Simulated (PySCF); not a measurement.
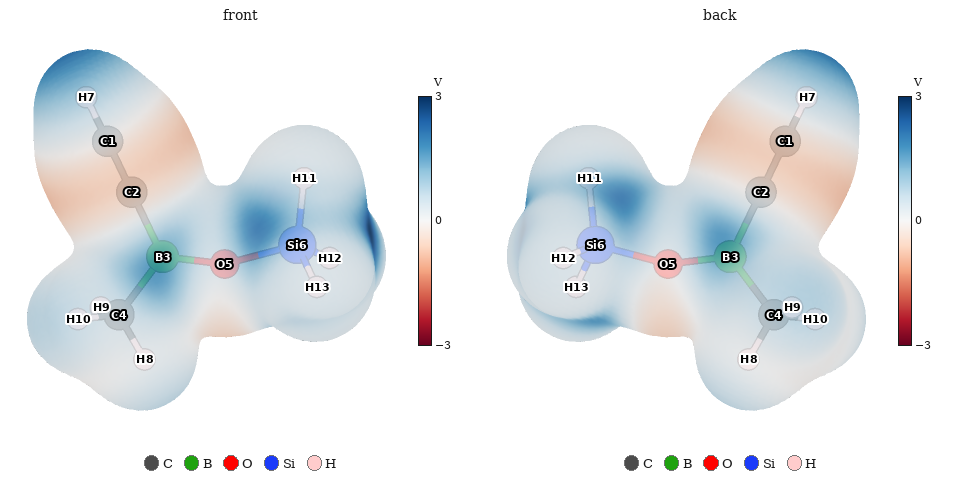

Figure 1: C3H7BOSi. The electrostatic potential painted on the density surface at 0.004 e/bohr³, seen from the front and from behind; red is negative and blue positive.

Geometry: GFN2-xTB.

Theory: B3LYP/def2-SVPD, SCF density, gas phase (PySCF).

```xyz
13

C    -0.3118    2.7346    0.4947
C    -0.4014    1.5553    0.2722
B    -0.5113    0.0545   -0.0054
C    -1.9548   -0.5897   -0.1969
O     0.5763   -0.6982   -0.0953
Si    2.1429   -1.0623   -0.0989
H    -0.2416    3.7667    0.6882
H    -1.9224   -1.6759   -0.2182
H    -2.3939   -0.2522   -1.1348
H    -2.6379   -0.2813    0.5917
H     2.9865    0.1065    0.1656
H     2.3847   -1.5948   -1.4394
H     2.2801   -2.0627    0.9589
```

Describe the electrostatic potential map.

The most negative region (about −0.8 V) lies over C1 and C2, the most positive (about +2.6 V) over Si6.

What dipole moment does the calculation give?

Its dipole moment is 0.65 D.

The TDDFT B3LYP/def2-SVPD run behind this (13 atoms in its input) took 31 s (wall time) on one thread of Arm Neoverse V1, with a peak memory of 0.72 GiB. The host was shared with other jobs.
